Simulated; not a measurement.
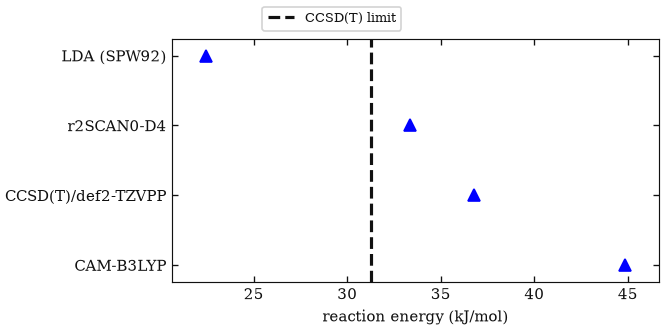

Electronic reaction energy of CH₉BOSi₂ (CBO[SiH2][SiH3]) + SnH₄ ([SnH4]) → SnSi₂H₈ ([SiH3][SiH2][SnH3]) + CH₅BO (CBO) (SMILES in brackets) at several levels (functionals in def2-TZVPP unless a basis is named), isolated molecules at PBE0-D4 triple-zeta geometries, minima by their frequencies, no zero-point or thermal terms. The line is frozen-core CCSD(T) at the basis limit (MP2 extrapolated from triple and quadruple zeta, plus CCSD(T) less MP2 in a smaller set). No dispersion term is added to CAM-B3LYP. The distance of CCSD(T)/def2-TZVPP to the limit includes basis error. Core potentials past Kr. The limit lies 5.5 kJ/mol from CCSD(T)/def2-TZVPP, so the line itself is uncertain by a part of that.

Question: What range do the values span, the line included?

Answer: From 22.4 kJ/mol (LDA (SPW92)) to 44.8 kJ/mol (CAM-B3LYP).

Question: Which level comes closest to the line (CCSD(T) limit), and which misses most?

Answer: Closest r2SCAN0-D4 (33.4 kJ/mol), against 31.2 kJ/mol; farthest CAM-B3LYP (44.8 kJ/mol).

Known limits of this run: outer-core shells are correlated without core-valence functions, which makes the correlated values less sure; spin-orbit coupling is left out, and with Sn it can shift these values; one conformer of each flexible molecule.
